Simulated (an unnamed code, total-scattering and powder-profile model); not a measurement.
# Reading a pair distribution function

The sample is crystalline Ni3RhC. G(r) = 4πr[ρ(r) − ρ₀] is calculated in real space: each pair gives a Gaussian of variance (Ui + Uj)(1 − δ₂/r² + Qbroad²r²) and weight bi bj/⟨b⟩², damped by exp(−(Qdamp r)²/2) and cut at Qmax. Settings: X-ray weights (bi = Z), Uiso Rh 0.0062, Ni 0.0075, C 0.0087 Å², Qmax 30 Å⁻¹, Qdamp 0.06 Å⁻¹, Qbroad 0.017 Å⁻¹, δ₂ 0 Å², r up to 15.0 Å.

```csv
r (Å),G (Å⁻²)
1.00,-1.21
1.20,-1.44
1.40,-1.68
1.60,-1.82
1.80,-1.36
2.00,-1.85
2.20,-2.58
2.40,-0.70
2.60,12.75
2.80,3.63
3.00,-3.19
3.20,-2.66
3.40,-3.43
3.60,-0.93
3.80,1.10
4.00,-3.55
4.20,-3.18
4.40,1.66
4.60,13.20
4.80,-2.32
5.00,-5.22
5.20,0.94
5.40,-0.36
5.60,-4.14
5.80,3.46
6.00,4.26
6.20,-4.17
6.40,-2.77
6.60,-4.11
6.80,0.17
7.00,15.76
7.20,-2.70
7.40,-5.44
7.60,-5.04
7.80,1.67
8.20,-2.05
8.40,1.55
8.60,-2.92
8.80,-0.43
9.00,-4.02
9.20,0.00
9.40,6.11
9.60,10.80
9.80,-6.93
10.00,-6.12
10.20,4.70
10.40,-3.41
10.60,-5.33
10.80,1.02
11.00,1.71
11.20,0.04
11.40,3.62
11.60,4.65
11.80,-2.27
12.00,0.25
12.20,-0.22
12.40,-2.82
12.60,-0.12
12.80,-4.42
13.00,-4.91
13.20,7.20
13.40,-0.39
13.60,3.20
13.80,7.13
14.00,0.48
14.20,-4.59
14.40,-7.80
14.60,0.19
14.80,1.23
15.00,-3.46
```

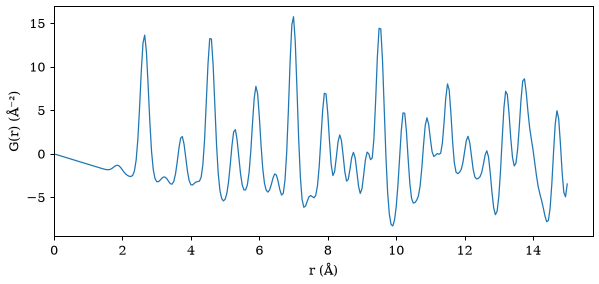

**Question.** Assign the peaks at low r and give the coordination.

| maximum (Å) | G (Å⁻²) | heaviest pairs near it |
| --- | --- | --- |
| 2.64 | 13.7 | Rh–Ni 2.642 Å, 12 per Rh on average; Ni–Ni 2.642 Å, 8 per Ni on average |
| 3.73 | 2.1 | Ni–Ni 3.736 Å, 6 per Ni on average; Rh–Rh 3.736 Å, 6 per Rh on average |

Weights bi bj/⟨b⟩² an atom pair: Rh–Rh 2.78, Rh–Ni 1.73, Rh–C 0.37, Ni–Ni 1.08, Ni–C 0.23, C–C 0.05.

Further pairs under 3.3 Å, not among the heaviest above: Ni–C 1.868 Å, 2 per Ni; Rh–C 3.235 Å, 8 per Rh.

Below the shortest distance G follows −4πρ₀r with ρ₀ = 0.0959 Å⁻³, a slope of -1.205 Å⁻³. The cut at Qmax adds ripples of period 2π/Qmax = 0.21 Å.

The structure:

Space group Pm-3m (no. 221), a = 3.7360 Å.

```
site  atom    x    y    z
  1b    Rh  1/2  1/2  1/2
  3d    Ni    0    0  1/2
  1a     C    0    0    0
```

The structure is made up (other elements in a known structure type) and was relaxed with DFT (PBEsol) in that symmetry; it need not be stable.

Cost of the run (unnamed code, cell relaxation, PBEsol, spin-polarised, Ni3RhC, 5 atoms, k-mesh 8×8×8, cutoff 420 eV): 23 s of wall time on 4 threads of Intel Xeon Platinum 8488C (Sapphire Rapids), shared host.

[Logs are printed without paths, hosts, clocks, repeated set-up lines and the standing remarks that a program may print on its own settings, such as how far it seeks lower states.]

[A formula made up here can match a known compound.]
